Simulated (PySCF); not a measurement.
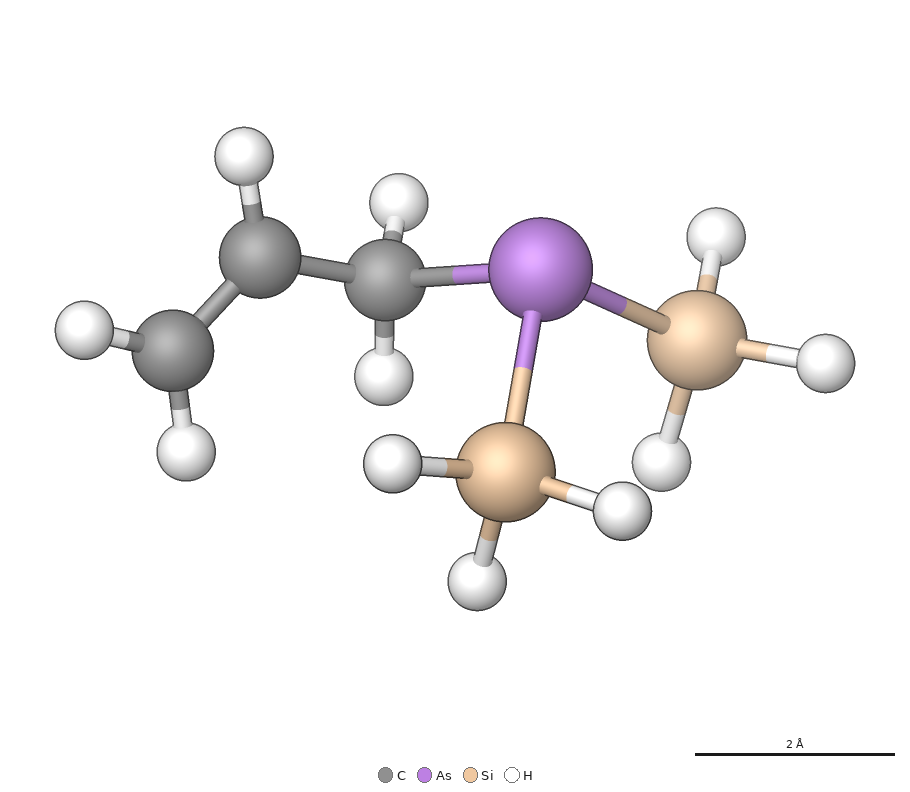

A ball-and-stick model of a molecule. Every bond is drawn as one stick, whatever its order.

The computed structure is the end point of a GFN2-xTB optimisation. No frequency run is at hand to confirm it as a minimum.

Q: What is the molecular formula?

A: C3H11AsSi2, 17 atoms: 3 carbon, 11 hydrogen, 1 arsenic and 2 silicon.

Q: Give a SMILES string for it.

A: C=CC[As]([SiH3])[SiH3]

Time and hardware: the TDDFT CAM-B3LYP/def2-SVPD run behind this (17 atoms in its input) took 71 s on one thread (processor not recorded).
